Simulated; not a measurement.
# 1T-BiTeI, 2 layers: electron bands by PBE and r²SCAN

1T-BiTeI, 2 layers, a = 4.343 Å in the plane. The same cell and path were run with PBE and r²SCAN. Each set has its zero at its own valence-band top.

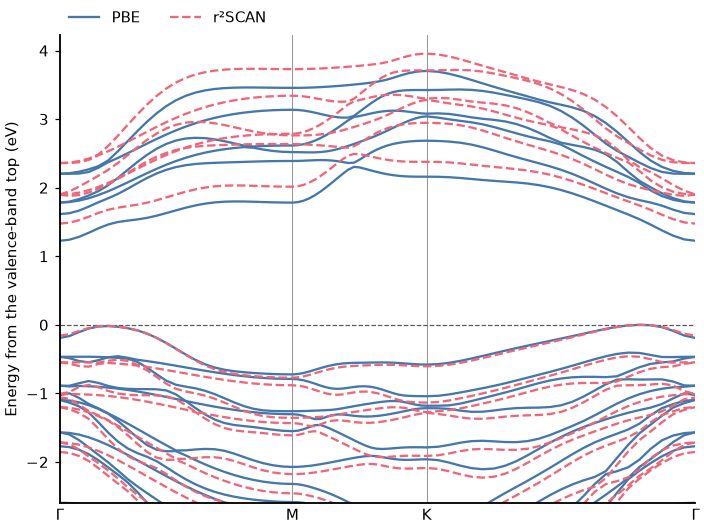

```
functional  gap on the path (eV)  smallest vertical gap (eV)                                     valence top  conduction bottom
       PBE                  1.23                        1.39  between Γ and K (about 21 % of the way from Γ)                  Γ
    r²SCAN                  1.48                        1.62  between Γ and K (about 21 % of the way from Γ)                  Γ
```

r²SCAN gives the widest gap on this path, 1.48 eV, and PBE the narrowest, 1.23 eV: 0.25 eV apart. Both band edges stay at the same points. Spin–orbit coupling is left out.

Values given without a source come from calculations.

Measured cost of the runs behind these results (BiTeI, 6 atoms, k-mesh 12×12×1), all on 4 threads of Arm Neoverse V2, shared host:

| run | level | cutoff | wall time |
| --- | --- | --- | --- |
| SCF, bands and DOS | PBE | 420 eV | 77 s |
| SCF, bands and DOS (altered settings) | r2SCAN | 500 eV | 2.4 min |
